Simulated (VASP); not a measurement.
## KRh2P2: molecular dynamics (part 1 of 4)

The run: molecular dynamics of KRh2P2 (slab, 5 atoms in the cell). Method and program: Kohn-Sham DFT of a periodic cell, PBE, VASP PAW PBE potentials, recommended, no spin polarisation (VASP 6.6.1).

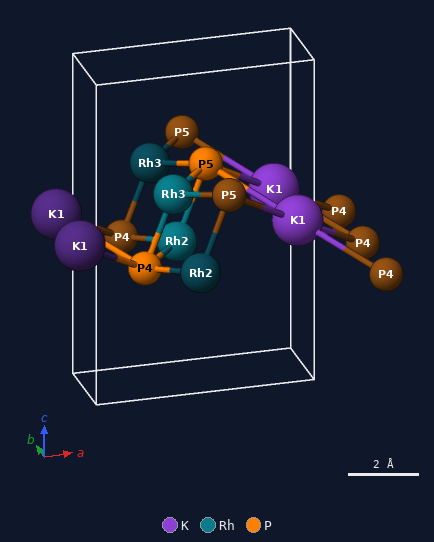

*The structure as given in the input (ball-and-stick view of the cell of the calculation, with the vacuum cut short, seen slightly off an axis; neighbours outside the cell are drawn fainter; atoms are numbered from 1 in the order of the input). An atom can appear more than once, as a periodic image.*

INCAR:
```
ALGO = Normal
ANDERSEN_PROB = 0.0
EDIFF = 1E-5
ENCUT = 520
GGA = PE
IBRION = 0
ISIF = 2
ISMEAR = 1
ISYM = 0
LASPH = T
LCHARG = T
LREAL = F
LWAVE = F
MDALGO = 1
NELM = 100
NELMIN = 4
NSW = 40
POTIM = 1.0
PREC = Accurate
RANDOM_SEED = 542799 0 0
SIGMA = 0.15
TEBEG = 900.0
TEEND = 900.0
```

KPOINTS:
```
k-points
0
Gamma
  2 4 1
```

POSCAR:
```
KP2Rh2
1.0
    6.9989110000      0.0000000000      0.0000000000
    1.0617260000      3.7249600000      0.0000000000
    0.0000000000      0.0000000000     13.2288790000
K Rh P
1 2 2
Direct
    0.9295660000      0.0503510000      0.1356600000
    0.4554990000      0.7878580000      0.0630450000
    0.3879330000      0.3168190000      0.2058450000
    0.2618550000      0.3530890000      0.0443890000
    0.5813960000      0.7347300000      0.2340950000
```

Machine: 1 thread of Intel Xeon (Sapphire Rapids), 256 GiB of memory available, shared host.

Command:
```bash
cat potpaw_PBE.64/K_sv/POTCAR potpaw_PBE.64/Rh_pv/POTCAR potpaw_PBE.64/P/POTCAR > POTCAR
mpirun -np 1 vasp_std > vasp.out
```

OSZICAR:
```
N       E                     dE             d eps       ncg     rms          rms(c)
DAV:   1     0.338588994562E+03    0.33859E+03   -0.24222E+04   452   0.134E+03
DAV:   2    -0.418623894349E+01   -0.34278E+03   -0.33382E+03   451   0.328E+02
DAV:   3    -0.268752399154E+02   -0.22689E+02   -0.21895E+02   499   0.730E+01
DAV:   4    -0.278373546249E+02   -0.96211E+00   -0.94746E+00   489   0.132E+01
DAV:   5    -0.278738872124E+02   -0.36533E-01   -0.36516E-01   584   0.203E+00    0.141E+01
DAV:   6    -0.269543045426E+02    0.91958E+00   -0.74473E+00   386   0.196E+01    0.701E+00
DAV:   7    -0.270322768533E+02   -0.77972E-01   -0.73782E+00   401   0.206E+01    0.793E+00
DAV:   8    -0.268532335767E+02    0.17904E+00   -0.27324E+00   451   0.172E+01    0.693E+00
DAV:   9    -0.263130141116E+02    0.54022E+00   -0.17739E+00   446   0.100E+01    0.146E+00
DAV:  10    -0.262950713881E+02    0.17943E-01   -0.16709E-01   391   0.199E+00    0.775E-01
DAV:  11    -0.262892742862E+02    0.57971E-02   -0.21559E-02   396   0.110E+00    0.373E-01
DAV:  12    -0.262879151246E+02    0.13592E-02   -0.59684E-03   413   0.474E-01    0.143E-01
DAV:  13    -0.262873772862E+02    0.53784E-03   -0.14102E-03   399   0.259E-01    0.796E-02
DAV:  14    -0.262869791214E+02    0.39816E-03   -0.18263E-03   405   0.167E-01    0.473E-02
DAV:  15    -0.262875874290E+02   -0.60831E-03   -0.49283E-04   363   0.104E-01    0.311E-02
DAV:  16    -0.262884975651E+02   -0.91014E-03   -0.24089E-04   310   0.857E-02    0.214E-02
DAV:  17    -0.262890386338E+02   -0.54107E-03   -0.71448E-05   367   0.424E-02    0.113E-02
DAV:  18    -0.262893503826E+02   -0.31175E-03   -0.18846E-05   259   0.239E-02    0.497E-03
DAV:  19    -0.262894728522E+02   -0.12247E-03   -0.77487E-06   261   0.149E-02    0.316E-03
DAV:  20    -0.262895004906E+02   -0.27638E-04   -0.20734E-06   214   0.652E-03    0.127E-03
DAV:  21    -0.262895089708E+02   -0.84802E-05   -0.20195E-06   232   0.376E-03
      1 T=   898. E= -.25825272E+02 F= -.26289509E+02 E0= -.26283871E+02  EK= 0.46424E+00 SP= 0.00E+00 SK= 0.00E+00
       N       E                     dE             d eps       ncg     rms          rms(c)
DAV:   1    -0.262858369093E+02    0.36636E-02   -0.52912E-01   410   0.878E+00    0.165E-01
DAV:   2    -0.262895988276E+02   -0.37619E-02   -0.38724E-02   348   0.172E+00    0.187E-01
DAV:   3    -0.262895132346E+02    0.85593E-04   -0.59474E-03   528   0.628E-01    0.149E-01
DAV:   4    -0.262892793476E+02    0.23389E-03   -0.12442E-03   420   0.309E-01    0.473E-02
DAV:   5    -0.262892590952E+02    0.20252E-04   -0.99273E-05   368   0.719E-02    0.185E-02
DAV:   6    -0.262892596790E+02   -0.58381E-06   -0.14993E-05   272   0.301E-02
      2 T=   897. E= -.25825283E+02 F= -.26289260E+02 E0= -.26283763E+02  EK= 0.46398E+00 SP= 0.00E+00 SK= 0.00E+00
       N       E                     dE             d eps       ncg     rms          rms(c)
DAV:   1    -0.262910179812E+02   -0.17589E-02   -0.89918E-04   680   0.335E+00    0.314E-02
DAV:   2    -0.262910880106E+02   -0.70029E-04   -0.77016E-04   353   0.186E-01    0.261E-02
DAV:   3    -0.262910859281E+02    0.20825E-05   -0.32079E-05   249   0.451E-02    0.192E-02
DAV:   4    -0.262910850140E+02    0.91410E-06   -0.24507E-05   244   0.434E-02
      3 T=   901. E= -.25825302E+02 F= -.26291085E+02 E0= -.26285817E+02  EK= 0.46578E+00 SP= 0.00E+00 SK= 0.00E+00
       N       E                     dE             d eps       ncg     rms          rms(c)
DAV:   1    -0.262948845033E+02   -0.37986E-02   -0.36474E-04   276   0.335E+00    0.300E-02
DAV:   2    -0.262948856144E+02   -0.11111E-05   -0.10612E-04   388   0.681E-02    0.184E-02
DAV:   3    -0.262948904970E+02   -0.48827E-05   -0.82560E-05   310   0.765E-02    0.277E-02
DAV:   4    -0.262948839017E+02    0.65953E-05   -0.52372E-05   204   0.606E-02
      4 T=   908. E= -.25825318E+02 F= -.26294884E+02 E0= -.26289862E+02  EK= 0.46957E+00 SP= 0.00E+00 SK= 0.00E+00
       N       E                     dE             d eps       ncg     rms          rms(c)
DAV:   1    -0.263005230714E+02   -0.56326E-02   -0.31568E-04   189   0.332E+00    0.234E-02
DAV:   2    -0.263005240713E+02   -0.99997E-06   -0.91723E-05   374   0.517E-02    0.100E-02
DAV:   3    -0.263005276342E+02   -0.35629E-05   -0.38561E-05   209   0.540E-02    0.199E-02
DAV:   4    -0.263005237044E+02    0.39299E-05   -0.25314E-05   184   0.431E-02
      5 T=   919. E= -.25825338E+02 F= -.26300524E+02 E0= -.26295841E+02  EK= 0.47519E+00 SP= 0.00E+00 SK= 0.00E+00
       N       E                     dE             d eps       ncg     rms          rms(c)
DAV:   1    -0.263078388037E+02   -0.73112E-02   -0.29221E-04   174   0.330E+00    0.135E-02
DAV:   2    -0.263078441654E+02   -0.53617E-05   -0.80371E-05   370   0.545E-02    0.905E-03
DAV:   3    -0.263078440260E+02    0.13940E-06   -0.97737E-06   199   0.248E-02    0.880E-03
DAV:   4    -0.263078437504E+02    0.27563E-06   -0.99270E-06   174   0.269E-02
      6 T=   933. E= -.25825358E+02 F= -.26307844E+02 E0= -.26303534E+02  EK= 0.48249E+00 SP= 0.00E+00 SK= 0.00E+00
       N       E                     dE             d eps       ncg     rms          rms(c)
DAV:   1    -0.263166444018E+02   -0.88004E-02   -0.26334E-04   179   0.328E+00    0.108E-02
DAV:   2    -0.263166473635E+02   -0.29617E-05   -0.67091E-05   346   0.499E-02    0.109E-02
DAV:   3    -0.263166472844E+02    0.79102E-07   -0.24033E-05   204   0.379E-02    0.110E-02
DAV:   4    -0.263166464158E+02    0.86863E-06   -0.70283E-06   174   0.235E-02
      7 T=   950. E= -.25825373E+02 F= -.26316646E+02 E0= -.26312754E+02  EK= 0.49127E+00 SP= 0.00E+00 SK= 0.00E+00
       N       E                     dE             d eps       ncg     rms          rms(c)
DAV:   1    -0.263267184545E+02   -0.10071E-01   -0.31607E-04   174   0.326E+00    0.113E-02
DAV:   2    -0.263267190060E+02   -0.55151E-06   -0.32392E-05   308   0.365E-02    0.684E-03
DAV:   3    -0.263267191780E+02   -0.17199E-06   -0.67672E-06   184   0.251E-02    0.688E-03
DAV:   4    -0.263267190144E+02    0.16359E-06   -0.58270E-06   174   0.199E-02
      8 T=   970. E= -.25825400E+02 F= -.26326719E+02 E0= -.26323292E+02  EK= 0.50132E+00 SP= 0.00E+00 SK= 0.00E+00
       N       E                     dE             d eps       ncg     rms          rms(c)
DAV:   1    -0.263378146708E+02   -0.11095E-01   -0.34168E-04   189   0.324E+00    0.842E-03
DAV:   2    -0.263378158353E+02   -0.11645E-05   -0.27667E-05   259   0.421E-02    0.125E-02
DAV:   3    -0.263378146466E+02    0.11887E-05   -0.19050E-05   199   0.377E-02    0.637E-03
DAV:   4    -0.263378144500E+02    0.19653E-06   -0.27350E-06   174   0.107E-02
      9 T=   991. E= -.25825424E+02 F= -.26337814E+02 E0= -.26334873E+02  EK= 0.51239E+00 SP= 0.00E+00 SK= 0.00E+00
       N       E                     dE             d eps       ncg     rms          rms(c)
DAV:   1    -0.263496806450E+02   -0.11866E-01   -0.40392E-04   174   0.321E+00    0.555E-03
DAV:   2    -0.263496810355E+02   -0.39054E-06   -0.16141E-05   229   0.297E-02    0.514E-03
DAV:   3    -0.263496814760E+02   -0.44048E-06   -0.42804E-06   199   0.171E-02    0.454E-03
DAV:   4    -0.263496815493E+02   -0.73369E-07   -0.20991E-06   174   0.118E-02
     10 T=  1014. E= -.25825448E+02 F= -.26349682E+02 E0= -.26347248E+02  EK= 0.52423E+00 SP= 0.00E+00 SK= 0.00E+00
       N       E                     dE             d eps       ncg     rms          rms(c)
DAV:   1    -0.263620569697E+02   -0.12375E-01   -0.46682E-04   174   0.319E+00    0.474E-03
DAV:   2    -0.263620570742E+02   -0.10457E-06   -0.12609E-05   239   0.269E-02    0.303E-03
DAV:   3    -0.263620571286E+02   -0.54339E-07   -0.14710E-06   189   0.942E-03    0.171E-03
DAV:   4    -0.263620572263E+02   -0.97778E-07   -0.62965E-07   174   0.585E-03
     11 T=  1038. E= -.25825478E+02 F= -.26362057E+02 E0= -.26360148E+02  EK= 0.53658E+00 SP= 0.00E+00 SK= 0.00E+00
       N       E                     dE             d eps       ncg     rms          rms(c)
DAV:   1    -0.263746820839E+02   -0.12625E-01   -0.56699E-04   179   0.316E+00    0.680E-03
DAV:   2    -0.263746817301E+02    0.35384E-06   -0.12800E-05   234   0.272E-02    0.334E-03
DAV:   3    -0.263746822037E+02   -0.47360E-06   -0.26073E-06   199   0.126E-02    0.330E-03
DAV:   4    -0.263746823173E+02   -0.11361E-06   -0.13389E-06   174   0.902E-03
     12 T=  1062. E= -.25825509E+02 F= -.26374682E+02 E0= -.26373304E+02  EK= 0.54917E+00 SP= 0.00E+00 SK= 0.00E+00
       N       E                     dE             d eps       ncg     rms          rms(c)
DAV:   1    -0.263873055595E+02   -0.12623E-01   -0.67121E-04   179   0.313E+00    0.373E-03
DAV:   2    -0.263873056097E+02   -0.50121E-07   -0.80888E-06   244   0.200E-02    0.270E-03
DAV:   3    -0.263873061286E+02   -0.51888E-06   -0.12537E-06   209   0.784E-03    0.208E-03
DAV:   4    -0.263873065168E+02   -0.38829E-06   -0.48194E-07   189   0.461E-03
     13 T=  1087. E= -.25825534E+02 F= -.26387307E+02 E0= -.26386468E+02  EK= 0.56177E+00 SP= 0.00E+00 SK= 0.00E+00
       N       E                     dE             d eps       ncg     rms          rms(c)
DAV:   1    -0.263997105355E+02   -0.12404E-01   -0.77091E-04   174   0.310E+00    0.434E-03
DAV:   2    -0.263997103627E+02    0.17285E-06   -0.98887E-06   239   0.213E-02    0.424E-03
DAV:   3    -0.263997106355E+02   -0.27285E-06   -0.46526E-06   179   0.167E-02    0.373E-03
DAV:   4    -0.263997107663E+02   -0.13079E-06   -0.11617E-06   174   0.912E-03
     14 T=  1110. E= -.25825562E+02 F= -.26399711E+02 E0= -.26399421E+02  EK= 0.57415E+00 SP= 0.00E+00 SK= 0.00E+00
       N       E                     dE             d eps       ncg     rms          rms(c)
DAV:   1    -0.264116952056E+02   -0.11985E-01   -0.93947E-04   179   0.306E+00    0.437E-03
DAV:   2    -0.264116954415E+02   -0.23592E-06   -0.13360E-05   249   0.253E-02    0.677E-03
DAV:   3    -0.264116953329E+02    0.10857E-06   -0.59436E-06   204   0.195E-02    0.290E-03
DAV:   4    -0.264116956559E+02   -0.32298E-06   -0.99792E-07   174   0.791E-03
     15 T=  1134. E= -.25825585E+02 F= -.26411696E+02 E0= -.26411969E+02  EK= 0.58611E+00 SP= 0.00E+00 SK= 0.00E+00
       N       E                     dE             d eps       ncg     rms          rms(c)
DAV:   1    -0.264231162136E+02   -0.11421E-01   -0.10630E-03   174   0.302E+00    0.348E-03
DAV:   2    -0.264231163018E+02   -0.88176E-07   -0.11844E-05   254   0.246E-02    0.558E-03
DAV:   3    -0.264231163765E+02   -0.74792E-07   -0.46955E-06   184   0.172E-02    0.285E-03
DAV:   4    -0.264231167192E+02   -0.34270E-06   -0.79666E-07   174   0.687E-03
     16 T=  1156. E= -.25825603E+02 F= -.26423117E+02 E0= -.26423978E+02  EK= 0.59751E+00 SP= 0.00E+00 SK= 0.00E+00
       N       E                     dE             d eps       ncg     rms          rms(c)
DAV:   1    -0.264338758031E+02   -0.10759E-01   -0.12476E-03   174   0.298E+00    0.328E-03
DAV:   2    -0.264338759495E+02   -0.14635E-06   -0.16021E-05   244   0.291E-02    0.638E-03
DAV:   3    -0.264338759148E+02    0.34694E-07   -0.46796E-06   189   0.174E-02    0.335E-03
DAV:   4    -0.264338760995E+02   -0.18469E-06   -0.75721E-07   174   0.601E-03
     17 T=  1176. E= -.25825618E+02 F= -.26433876E+02 E0= -.26435359E+02  EK= 0.60826E+00 SP= 0.00E+00 SK= 0.00E+00
       N       E                     dE             d eps       ncg     rms          rms(c)
DAV:   1    -0.264439324382E+02   -0.10057E-01   -0.14002E-03   179   0.294E+00    0.317E-03
DAV:   2    -0.264439325781E+02   -0.13987E-06   -0.96334E-06   229   0.235E-02    0.387E-03
DAV:   3    -0.264439330667E+02   -0.48863E-06   -0.23833E-06   174   0.112E-02    0.321E-03
DAV:   4    -0.264439334034E+02   -0.33672E-06   -0.82500E-07   179   0.615E-03
     18 T=  1196. E= -.25825630E+02 F= -.26443933E+02 E0= -.26446082E+02  EK= 0.61830E+00 SP= 0.00E+00 SK= 0.00E+00
       N       E                     dE             d eps       ncg     rms          rms(c)
DAV:   1    -0.264533052926E+02   -0.93722E-02   -0.15845E-03   179   0.289E+00    0.397E-03
DAV:   2    -0.264533053882E+02   -0.95594E-07   -0.13956E-05   242   0.281E-02    0.479E-03
DAV:   3    -0.264533058414E+02   -0.45318E-06   -0.35994E-06   204   0.156E-02    0.363E-03
DAV:   4    -0.264533060805E+02   -0.23908E-06   -0.10032E-06   179   0.750E-03
     19 T=  1214. E= -.25825639E+02 F= -.26453306E+02 E0= -.26456163E+02  EK= 0.62767E+00 SP= 0.00E+00 SK= 0.00E+00
       N       E                     dE             d eps       ncg     rms          rms(c)
DAV:   1    -0.264620663007E+02   -0.87605E-02   -0.17431E-03   179   0.284E+00    0.397E-03
DAV:   2    -0.264620660477E+02    0.25294E-06   -0.10974E-05   229   0.251E-02    0.330E-03
DAV:   3    -0.264620667789E+02   -0.73115E-06   -0.20405E-06   189   0.100E-02    0.244E-03
DAV:   4    -0.264620671809E+02   -0.40199E-06   -0.82888E-07   174   0.593E-03
     20 T=  1231. E= -.25825643E+02 F= -.26462067E+02 E0= -.26465674E+02  EK= 0.63642E+00 SP= 0.00E+00 SK= 0.00E+00
       N       E                     dE             d eps       ncg     rms          rms(c)
DAV:   1    -0.264703406594E+02   -0.82739E-02   -0.19018E-03   199   0.279E+00    0.423E-03
DAV:   2    -0.264703418400E+02   -0.11807E-05   -0.17954E-05   240   0.258E-02    0.580E-03
DAV:   3    -0.264703423163E+02   -0.47629E-06   -0.64647E-06   189   0.197E-02    0.383E-03
DAV:   4    -0.264703427895E+02   -0.47313E-06   -0.10550E-06   174   0.816E-03
     21 T=  1247. E= -.25825644E+02 F= -.26470343E+02 E0= -.26474716E+02  EK= 0.64470E+00 SP= 0.00E+00 SK= 0.00E+00
       N       E                     dE             d eps       ncg     rms          rms(c)
DAV:   1    -0.264782973060E+02   -0.79550E-02   -0.20654E-03   184   0.274E+00    0.350E-03
DAV:   2    -0.264782988896E+02   -0.15837E-05   -0.15597E-05   245   0.254E-02    0.435E-03
DAV:   3    -0.264782999183E+02   -0.10287E-05   -0.29208E-06   194   0.112E-02    0.379E-03
DAV:   4    -0.264783003453E+02   -0.42700E-06   -0.84622E-07   174   0.634E-03
     22 T=  1262. E= -.25825644E+02 F= -.26478300E+02 E0= -.26483435E+02  EK= 0.65266E+00 SP= 0.00E+00 SK= 0.00E+00
       N       E                     dE             d eps       ncg     rms          rms(c)
DAV:   1    -0.264861298816E+02   -0.78300E-02   -0.22072E-03   204   0.269E+00    0.392E-03
DAV:   2    -0.264861306157E+02   -0.73416E-06   -0.12386E-05   240   0.241E-02    0.460E-03
DAV:   3    -0.264861314979E+02   -0.88220E-06   -0.17736E-06   184   0.985E-03    0.387E-03
DAV:   4    -0.264861320306E+02   -0.53265E-06   -0.58921E-07   174   0.491E-03
     23 T=  1277. E= -.25825646E+02 F= -.26486132E+02 E0= -.26491975E+02  EK= 0.66049E+00 SP= 0.00E+00 SK= 0.00E+00
       N       E                     dE             d eps       ncg     rms          rms(c)
DAV:   1    -0.264940284595E+02   -0.78970E-02   -0.23298E-03   204   0.264E+00    0.520E-03
DAV:   2    -0.264940289235E+02   -0.46405E-06   -0.19037E-05   240   0.286E-02    0.505E-03
DAV:   3    -0.264940298378E+02   -0.91429E-06   -0.59894E-06   219   0.175E-02    0.418E-03
DAV:   4    -0.264940302525E+02   -0.41469E-06   -0.13715E-06   204   0.969E-03
```

Cost: the PBE dynamics run behind this (5 atoms in its input) took 13 min on one MPI rank of Intel Xeon Platinum 8488C (Sapphire Rapids). The machine was shared with other jobs.
